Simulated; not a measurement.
# B2FH5Si: molecular dynamics, part 2 of 2

Aim: follow the molecule's vibrations and see whether its bonds hold. The start is relaxed first. Runs: 40 steps of 3 fs under a Nosé-Hoover thermostat at 300 K; 100 steps of 0.5 fs at constant energy, with velocities drawn for 500 K; 40 steps of 2.5 fs under a Langevin thermostat at 500 K. SMILES of the start: BB[SiH2]F.

RKS PBE-D4/6-31G. Earlier steps stand in the parts before.

## 8. Frames and traces

The trajectory, every 4 steps (energies from step 0):

```
time (fs)  T (K)  potential energy change (meV/atom)  total energy change (meV/atom)
      0.0    500                                 0.0                            0.00
      2.0    415                                 8.7                            0.13
      4.0    337                                16.6                            0.19
      6.0    393                                10.8                            0.10
      8.0    392                                10.9                            0.04
     10.0    253                                25.0                            0.18
     12.0    261                                24.2                            0.16
     14.0    372                                12.9                            0.04
     16.0    344                                15.8                            0.12
     18.0    297                                20.6                            0.18
     20.0    369                                13.3                            0.12
     22.0    426                                 7.5                            0.04
     24.0    341                                16.2                            0.15
     26.0    331                                17.1                            0.15
     28.0    400                                10.1                            0.07
     30.0    383                                11.9                            0.14
     32.0    387                                11.5                            0.14
     34.0    427                                 7.5                            0.10
     36.0    405                                 9.6                            0.07
     38.0    305                                19.8                            0.18
     40.0    320                                18.2                            0.09
     42.0    313                                18.9                            0.08
     44.0    230                                27.4                            0.20
     46.0    300                                20.3                            0.17
     48.0    470                                 3.1                            0.05
     50.0    478                                 2.2                            0.06
```

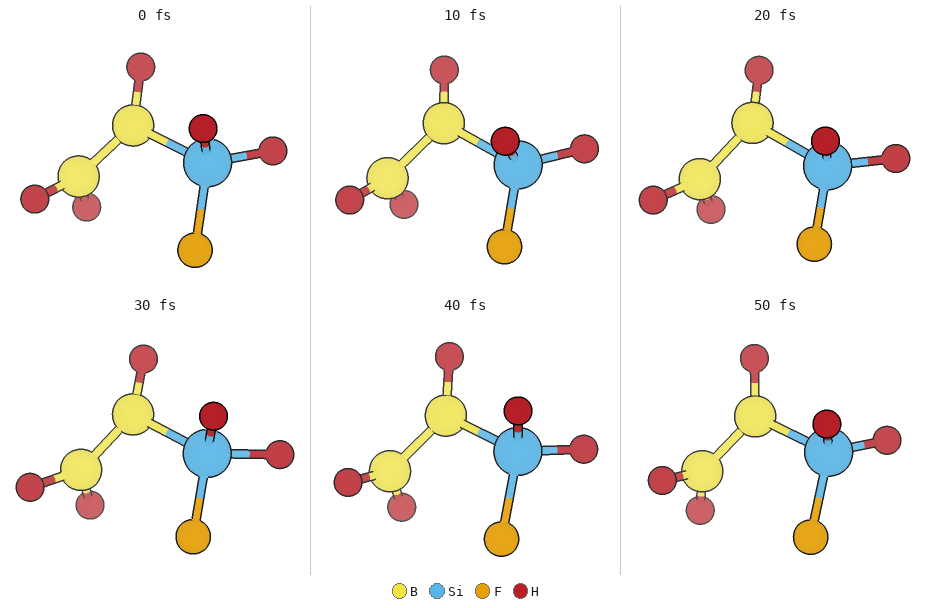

Six frames of the run, seen from a chosen angle. Sticks join atoms within a bonding distance in each frame.

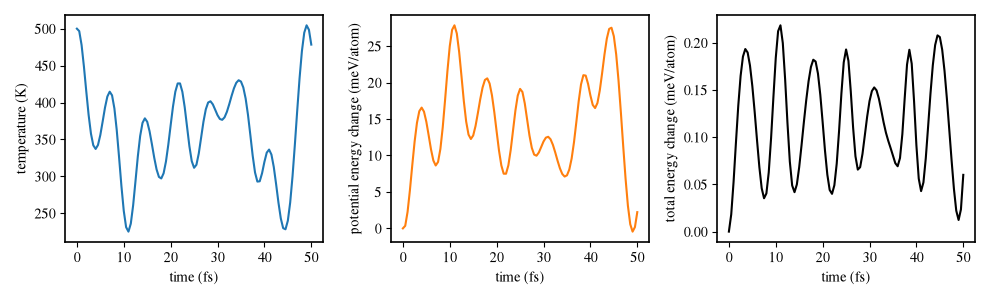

Traces against time; each panel has its own scale.

## 9. Positions and forces

Positions (Å) and forces (eV/Å):

```xyz
9
time_fs=6.0 T=393 dE=0.0975
B    -0.822    0.954   -1.007   -0.240   -1.209   -0.483
B     0.541    0.710   -0.177   -0.869   -0.139   -0.410
Si    0.455   -1.030    0.884   -1.351    0.539   -0.396
F    -1.065   -1.885    0.543    1.083    0.272   -0.021
H    -0.717    0.331   -2.137   -0.266    0.799    0.985
H    -1.937    1.284   -0.621    0.436    0.128   -0.406
H     1.518    1.361   -0.263    0.723    0.251    0.265
H     1.678   -1.839    0.599    0.127   -0.525    0.132
H     0.215   -0.550    2.293    0.357   -0.116    0.333
9
time_fs=12.5 T=294 dE=0.1879
B    -0.844    0.930   -1.010    0.669    0.118    1.987
B     0.553    0.724   -0.170   -0.204    0.409   -0.759
Si    0.429   -1.048    0.875    1.041    1.228    0.926
F    -1.021   -1.848    0.549   -0.765   -0.782   -0.661
H    -0.697    0.374   -2.015   -0.140   -0.584   -1.524
H    -1.923    1.290   -0.638   -0.130    0.220   -0.203
H     1.574    1.405   -0.359   -0.483   -0.547    0.513
H     1.695   -1.936    0.643   -0.683    0.143    0.237
H     0.102   -0.612    2.353    0.695   -0.206   -0.517
9
time_fs=19.0 T=320 dE=0.1643
B    -0.843    0.898   -0.973   -0.262   -0.114   -1.451
B     0.550    0.742   -0.187   -0.847   -1.040   -0.017
Si    0.416   -1.048    0.875    1.600    1.730    0.113
F    -0.993   -1.827    0.541   -2.245   -1.291   -0.902
H    -0.755    0.345   -2.167   -0.130    0.544    1.461
H    -1.950    1.366   -0.723    0.507   -0.260   -0.024
H     1.565    1.323   -0.279    0.619    0.375    0.165
H     1.523   -2.026    0.761    0.545   -0.355   -0.211
H     0.237   -0.727    2.303    0.213    0.411    0.866
9
time_fs=25.0 T=312 dE=0.1722
B    -0.843    0.867   -0.968    0.123    1.312    0.878
B     0.531    0.735   -0.204    1.059   -0.409    0.784
Si    0.424   -1.029    0.881    1.531    0.173    1.193
F    -1.005   -1.830    0.518   -1.430   -0.527   -0.337
H    -0.848    0.419   -2.010    0.156   -1.188   -2.023
H    -1.882    1.399   -0.795   -0.510    0.183    0.619
H     1.633    1.294   -0.135   -0.765   -0.212   -0.128
H     1.471   -2.171    0.811   -0.019    0.525   -0.306
H     0.452   -0.726    2.427   -0.144    0.143   -0.680
9
time_fs=31.0 T=377 dE=0.1131
B    -0.845    0.864   -0.967   -0.949    0.095   -1.866
B     0.534    0.710   -0.199   -0.356   -0.775    0.538
Si    0.450   -1.007    0.898   -0.119   -1.032    0.097
F    -1.043   -1.842    0.489    0.224    0.483    0.396
H    -0.896    0.276   -2.141    0.114    0.657    1.446
H    -1.912    1.446   -0.697    0.719   -0.536    0.042
H     1.557    1.250   -0.026    0.666    0.571   -0.187
H     1.445   -2.174    0.760    0.113    0.453   -0.257
H     0.618   -0.667    2.393   -0.413    0.084   -0.210
9
time_fs=37.5 T=328 dE=0.1568
B    -0.863    0.865   -1.012    1.354    0.277    1.956
B     0.537    0.665   -0.175    0.217    1.032   -0.183
Si    0.474   -0.996    0.917   -1.500   -1.093   -1.046
F    -1.079   -1.846    0.466    1.316    0.924    0.833
H    -0.923    0.263   -1.978   -0.362   -0.716   -1.820
H    -1.816    1.379   -0.531   -0.483    0.247    0.017
H     1.573    1.330    0.004   -0.645   -0.390   -0.330
H     1.487   -2.044    0.605    0.448   -0.213   -0.071
H     0.654   -0.563    2.331   -0.345   -0.068    0.646
9
time_fs=44.0 T=230 dE=0.2462
B    -0.846    0.862   -1.019   -0.227   -1.335   -0.284
B     0.536    0.648   -0.159   -1.057    0.448   -0.896
Si    0.481   -1.001    0.924   -0.860   -0.991   -0.186
F    -1.089   -1.831    0.460    1.629    0.779    0.832
H    -1.052    0.195   -2.123    0.170    1.172    1.283
H    -1.811    1.355   -0.411    0.383   -0.096   -0.620
H     1.474    1.347   -0.069    0.713    0.405    0.075
H     1.644   -1.943    0.443   -0.566    0.301    0.503
H     0.552   -0.512    2.429   -0.185   -0.682   -0.705
9
time_fs=50.0 T=478 dE=0.0201
B    -0.829    0.827   -1.020    0.308   -0.012    0.684
B     0.515    0.655   -0.170    0.658    0.768   -0.314
Si    0.474   -1.017    0.925   -1.390    0.156   -1.006
F    -1.068   -1.803    0.469    1.099    0.268    0.390
H    -1.145    0.388   -2.048   -0.089   -0.424   -1.087
H    -1.742    1.335   -0.457   -0.487    0.453    0.371
H     1.494    1.409   -0.131   -0.486   -0.437    0.120
H     1.652   -1.789    0.440    0.279   -0.603    0.134
H     0.393   -0.671    2.361    0.109   -0.168    0.707
```

Reading of run 2. The temperature starts at 500 K and averages 362 K in the second half, where it ranges from 228 to 505 K. The total energy strays from its start by at most 0.22 meV/atom, 0.6 % of the mean kinetic energy, so a step of 0.5 fs is short enough over this time. The bonding pattern survives the run.

## 10. Run 3

40 steps of 2.5 fs under a Langevin thermostat at 500 K, from the relaxed start.

Input file input.yaml:

```yaml
crystal:
  periodic: [false, false, false]
  atoms:
    - { symbol: B, position_ang: [-0.776134, 1.097415, -1.153667] }
    - { symbol: B, position_ang: [0.440611, 0.680669, -0.179391] }
    - { symbol: Si, position_ang: [0.425861, -1.037801, 0.885802] }
    - { symbol: F, position_ang: [-1.003761, -1.968808, 0.628575] }
    - { symbol: H, position_ang: [-0.829617, 0.760811, -2.315314] }
    - { symbol: H, position_ang: [-1.729385, 1.728323, -0.753153] }
    - { symbol: H, position_ang: [1.44518, 1.327811, 0.009519] }
    - { symbol: H, position_ang: [1.610696, -1.904611, 0.487094] }
    - { symbol: H, position_ang: [0.505148, -0.730008, 2.373436] }
basis:
  gaussian: { orbitals: "6-31G" }
hamiltonian:
  xc: pbe
  dispersion: d4
md:
  timestep: 2.5
  n_steps: 40
  ensemble: nvt_langevin
  temperature: 500.0
  initial_velocities: maxwell_boltzmann
  seed: 869728
  friction: 0.005
scf:
  lower_state_search: "off"
```

Run with:

```
$ dft run input.yaml --threads 1 --pin off --max-ram 2048MiB --backend cpu --events-out ev --progress --plain --runs-dir out
```

Standard output, cut to the lines that bear on the results:

```text
Warning: RAYON_NUM_THREADS=1 ignored (pool sized by the plan → 1); use --threads N
[...]
Functional definition: PBE
[...]
677 factors; integrals over basis functions are off by at most 2.2e-4 eV
[...]
mean field -12016.45051587 eV, -441.5964114156 hartree, gradient 1.0e-6 eV, S^2 0.000000; 0 other end points of the search recorded, 0 dependent functions left out
[...]
reference -12016.45055211 eV, -441.5964127472 hartree; 19, 19 occupied and 31, 31 virtual orbitals, 677 factors
md step     0: t =     0.00 fs  T =   444.4 K  F+E_penalty+E_count = -12016.59620136 eV  E_kin = 0.517040 eV  (14 SCF iters)
[...]
md step    10: t =    25.00 fs  T =   267.3 K  F+E_penalty+E_count = -12016.26402042 eV  E_kin = 0.310986 eV  (18 SCF iters, 7 dispersion substeps)
[...]
md step    20: t =    50.00 fs  T =   178.7 K  F+E_penalty+E_count = -12016.18943841 eV  E_kin = 0.207916 eV  (18 SCF iters, 7 dispersion substeps)
[...]
Atom 0 at    -0.905819     1.321440    -0.850385 Å, force     0.491009     0.349978     1.105249 eV/Å
Atom 1 at     0.422138     0.642341    -0.436103 Å, force     1.919072    -0.358239     0.926430 eV/Å
Atom 2 at     0.240569    -0.960349     0.773425 Å, force    -0.074733    -0.985312     0.259264 eV/Å
Atom 3 at    -1.161297    -1.971986     0.427686 Å, force     0.805956     0.362282     0.197586 eV/Å
Atom 4 at    -1.445108     1.383883    -1.830239 Å, force    -1.329624     0.087559    -1.948345 eV/Å
Atom 5 at    -1.399521     1.799859     0.136659 Å, force    -0.278466     0.298453     0.184067 eV/Å
Atom 6 at     1.593843     1.012365    -0.238589 Å, force    -0.725584     0.029138    -0.317383 eV/Å
Atom 7 at     1.550520    -1.833450     0.945850 Å, force    -0.870745     0.315201    -0.236024 eV/Å
Atom 8 at    -0.017904    -0.283891     2.132772 Å, force     0.063116    -0.099061    -0.170844 eV/Å
Dipole moment:     0.356696     0.310224    -0.005749 e Å
Checks for a lower state left out: stability, starts, cluster_reference, orbital_swaps, neighbouring_geometries, increment
```

Wall time 74 s (1 thread of Intel Xeon Platinum 8259CL at 2.50GHz (Skylake/Cascade Lake), shared host); peak memory 0.12 GiB.

## 11. The trajectory

One step in 3; energies are changes from step 0:

```
time (fs)  T (K)  potential energy change (meV/atom)
      0.0    444                                 0.0
      7.5    147                                45.0
     15.0    296                                25.8
     22.5    268                                35.7
     30.0    237                                37.6
     37.5    244                                37.6
     45.0    365                                21.8
     52.5    198                                38.8
     60.0    412                                17.8
     67.5    226                                50.0
     75.0    354                                40.7
     82.5    303                                43.6
     90.0    266                                45.5
     97.5    312                                35.5
    100.0    285                                44.4
```

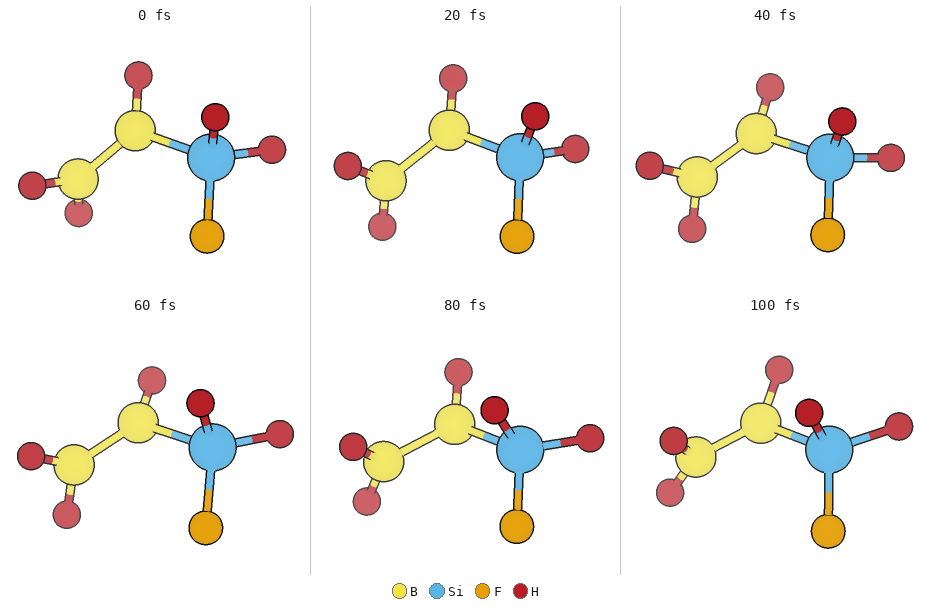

Six frames of the run, seen from a chosen angle. Sticks join atoms within a bonding distance in each frame.

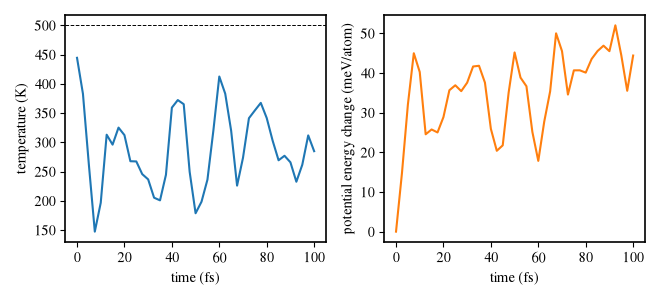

Traces against time; each panel has its own scale. The dashed line is the set temperature.

## 12. Snapshots as a file

Positions (Å) and forces (eV/Å):

```xyz
9
time_fs=12.5 T=313 dE=0.2209
B    -0.794    1.087   -1.086   -0.728    0.678    0.039
B     0.475    0.650   -0.260    0.130    0.159    1.049
Si    0.435   -1.026    0.903   -0.617   -0.159   -1.305
F    -1.042   -1.984    0.618    1.095    0.628    0.380
H    -1.113    0.735   -2.167   -0.171   -0.173   -0.625
H    -1.594    1.881   -0.562    0.341   -0.439   -0.093
H     1.441    1.357   -0.071    0.153   -0.255   -0.122
H     1.622   -1.737    0.202   -0.264   -0.186    0.551
H     0.561   -0.694    2.369    0.061   -0.254    0.125
9
time_fs=25.0 T=267 dE=0.3322
B    -0.905    1.094   -1.075    1.803    0.094    2.219
B     0.499    0.626   -0.232   -1.616    0.418   -1.494
Si    0.383   -1.005    0.865    1.561   -1.194    0.274
F    -1.010   -1.956    0.641   -0.639   -0.169   -0.169
H    -1.365    0.704   -2.066   -0.473   -0.251   -0.903
H    -1.490    1.897   -0.351   -0.169   -0.059   -0.387
H     1.584    1.100   -0.340    0.337    0.330    0.185
H     1.621   -1.886    0.376   -0.705    0.479    0.003
H     0.641   -1.026    2.349   -0.098    0.352    0.272
9
time_fs=37.5 T=244 dE=0.3382
B    -0.892    1.112   -0.962   -1.374    1.180    0.269
B     0.427    0.663   -0.338    1.783   -0.871    0.956
Si    0.367   -1.006    0.857    1.028   -0.287    0.150
F    -1.012   -1.943    0.636   -1.365   -0.484   -0.246
H    -1.501    0.684   -1.840   -0.494   -0.714   -1.297
H    -1.581    1.962   -0.437    0.149    0.122    0.271
H     1.572    1.006   -0.465    0.036    0.185    0.011
H     1.455   -1.969    0.333    0.064    0.421    0.046
H     0.502   -0.984    2.381    0.173    0.447   -0.160
9
time_fs=50.0 T=179 dE=0.4068
B    -1.005    1.208   -0.936    2.149   -0.274    1.594
B     0.495    0.627   -0.378   -1.657    0.890   -0.181
Si    0.392   -1.014    0.863   -1.011    0.828   -0.531
F    -1.089   -1.952    0.589    0.923    0.576    0.319
H    -1.430    0.615   -1.829   -0.843   -0.434   -1.280
H    -1.633    2.056   -0.353   -0.136    0.019   -0.088
H     1.557    1.153   -0.650   -0.004   -0.329    0.157
H     1.544   -1.789    0.345    0.455   -0.765    0.299
H     0.391   -0.444    2.300    0.124   -0.511   -0.288
9
time_fs=62.5 T=383 dE=0.2495
B    -0.959    1.226   -0.894    0.073    0.443    0.664
B     0.434    0.673   -0.405    0.705   -1.190    0.397
Si    0.372   -1.021    0.831   -0.850    0.495   -0.127
F    -1.113   -1.915    0.560    0.586    0.251    0.168
H    -1.520    0.868   -1.833   -0.463   -0.668   -1.438
H    -1.670    1.977   -0.318   -0.172    0.483    0.600
H     1.579    0.966   -0.602    0.105    0.307   -0.021
H     1.508   -2.003    0.938    0.143   -0.158   -0.348
H     0.339   -0.392    2.217   -0.127    0.038    0.106
9
time_fs=75.0 T=354 dE=0.3660
B    -0.977    1.277   -0.877    1.757   -0.256    1.537
B     0.448    0.605   -0.404    0.202    0.259    0.011
Si    0.312   -1.001    0.792    0.235    0.545    0.849
F    -1.089   -1.889    0.545   -1.354   -0.711   -0.437
H    -1.334    1.074   -1.944   -0.962   -0.094   -1.492
H    -1.546    1.912   -0.035   -0.400    0.201   -0.124
H     1.585    1.052   -0.481   -0.366    0.012   -0.029
H     1.281   -2.063    1.157    0.778   -0.238   -0.278
H     0.107   -0.311    2.147    0.109    0.281   -0.038
9
time_fs=87.5 T=277 dE=0.4221
B    -0.926    1.292   -0.842    0.824   -0.148    0.972
B     0.469    0.543   -0.396   -0.607    1.819   -0.446
Si    0.266   -0.968    0.791    0.875   -0.924    0.043
F    -1.131   -1.928    0.489    0.014   -0.025    0.148
H    -1.426    1.378   -1.874   -0.496   -0.110   -1.557
H    -1.612    1.869   -0.027    0.181   -0.003    0.319
H     1.486    1.232   -0.341   -0.178   -0.496   -0.058
H     1.510   -1.923    0.833   -0.730    0.337    0.329
H     0.020   -0.018    1.976    0.118   -0.450    0.250
9
time_fs=100.0 T=285 dE=0.3997
B    -0.906    1.321   -0.850    0.491    0.350    1.105
B     0.422    0.642   -0.436    1.919   -0.358    0.926
Si    0.241   -0.960    0.773   -0.075   -0.985    0.259
F    -1.161   -1.972    0.428    0.806    0.362    0.198
H    -1.445    1.384   -1.830   -1.330    0.088   -1.948
H    -1.399    1.800    0.137   -0.279    0.298    0.184
H     1.594    1.012   -0.239   -0.726    0.029   -0.317
H     1.550   -1.833    0.946   -0.871    0.315   -0.236
H    -0.018   -0.284    2.133    0.063   -0.099   -0.171
```

On run 3: Against a set 500 K the second half averages 293 K with a spread of 60 K; 40 meV/atom has gone into potential energy, and a thermostat that acts over some 200 fs has not made it up in 100 fs. A step of 2.5 fs is long for atoms as light as 1 u, and this run prints no conserved energy by which to check it. The bonding pattern survives the run.

## 13. Results

The summary covers parts 1 to 2.

| quantity | value |
| --- | --- |
| relaxation of the start | 14 moves, 1.669 eV lower |
| run 1: length | 40 steps of 3 fs |
| run 1: temperature, first and last step | 300 and 98 K |
| run 1: temperature, second half | mean 154 K, from 51 to 230 K |
| run 1: potential energy, second half | +18 meV/atom from this run's first step |
| run 1: largest change of the conserved energy | 3.51 meV/atom |
| run 1: bonds formed or broken | 0 |
| run 2: length | 100 steps of 0.5 fs |
| run 2: temperature, first and last step | 500 and 478 K |
| run 2: temperature, second half | mean 362 K, from 228 to 505 K |
| run 2: potential energy, second half | +14 meV/atom from this run's first step |
| run 2: largest change of the total energy | 0.22 meV/atom |
| run 2: bonds formed or broken | 0 |
| run 3: length | 40 steps of 2.5 fs |
| run 3: temperature, first and last step | 444 and 285 K |
| run 3: temperature, second half | mean 293 K, from 179 to 412 K |
| run 3: potential energy, second half | +40 meV/atom from this run's first step |
| run 3: bonds formed or broken | 0 |

What this shows: Mean temperatures of the second halves: 154 K, 362 K, 293 K. No bond formed or broke in any run. A run of 100 fs with 9 atoms shows the motion but fixes no equilibrium value. The nuclei move classically, without zero-point motion, which matters most for hydrogen. In so small a basis the energies are only a sketch.
